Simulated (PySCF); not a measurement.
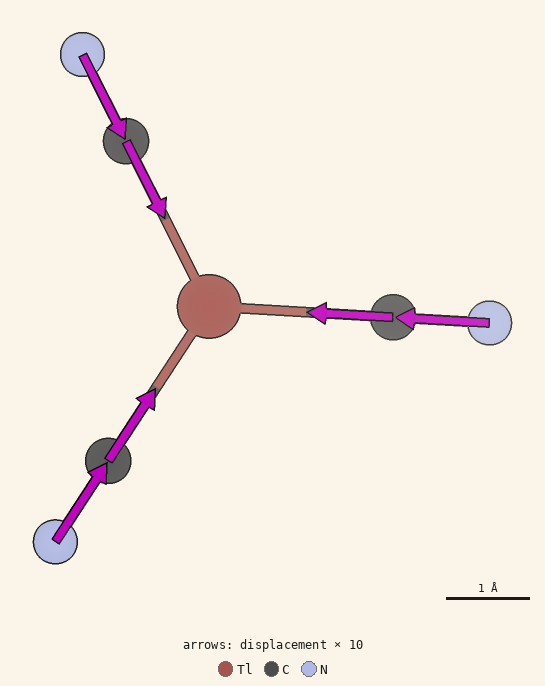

This is a relaxation of TlC3N3. The starting structure is drawn; purple arrows show the displacements, 10 times their true length. The two geometries are superimposed by the best rigid fit.

Style: ball-and-stick. Shown face on.

Method: RKS PBE0, Tl def2-SVP with ECP60, C def2-SVP, N def2-SVP; non-relativistic Hamiltonian with scalar-relativistic core potentials; density fitting (PySCF). Settings: symmetry kept (D3h).

Describe the change and its energy.

After 4 geometry steps the energy has fallen by 22.0 kJ/mol. Largest force component: 1.1 eV/Å at the start, 0.0047 eV/Å at the end. The largest moves after the best rigid fit, 0.12 Å, are those of N atoms. Largest moves by element: N 0.12 Å, C 0.11 Å. Tl stays in place. Near-neighbour distances that change, for instance: C–Tl 2.233 → 2.126 Å, C–N 1.170 → 1.160 Å. Cost: 19 s on 2 threads of Intel(R) Xeon(R) Platinum 8559C (Emerald Rapids) (shared host), peak memory 0.75 GiB.
